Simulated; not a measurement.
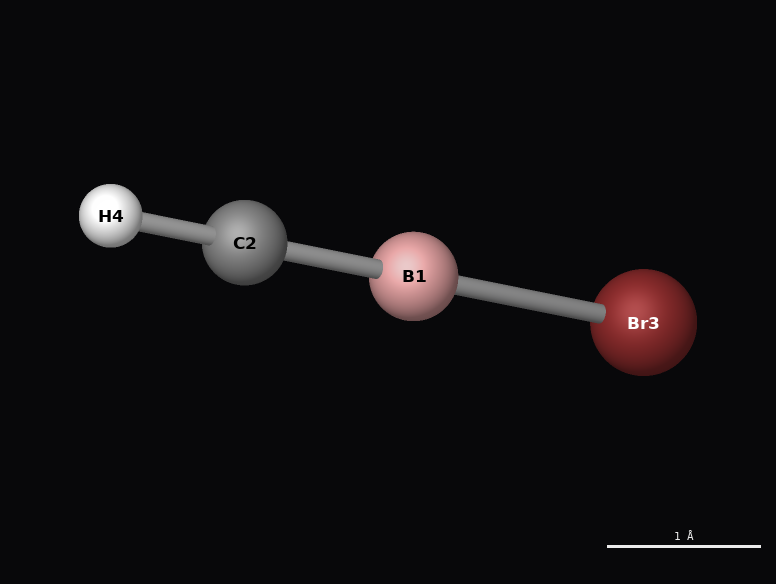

Atoms carry their numbers in the input. The species is neutral and a spin doublet. Computed geometry: PBE0-D4/def2-TZVP optimisation. No frequency run is at hand to confirm it as a minimum.

What are the angles C2–B1–Br3, B1–C2–H4?

| angle | degrees |
| --- | --- |
| C2–B1–Br3 | 180.0 |
| B1–C2–H4 | 180.0 |

The PBE0-D4/def2-TZVP run behind this (4 atoms in its input) took 3.4 min of wall time on 2 threads of Arm Neoverse V2. The host was shared with other jobs. The program was a development build.
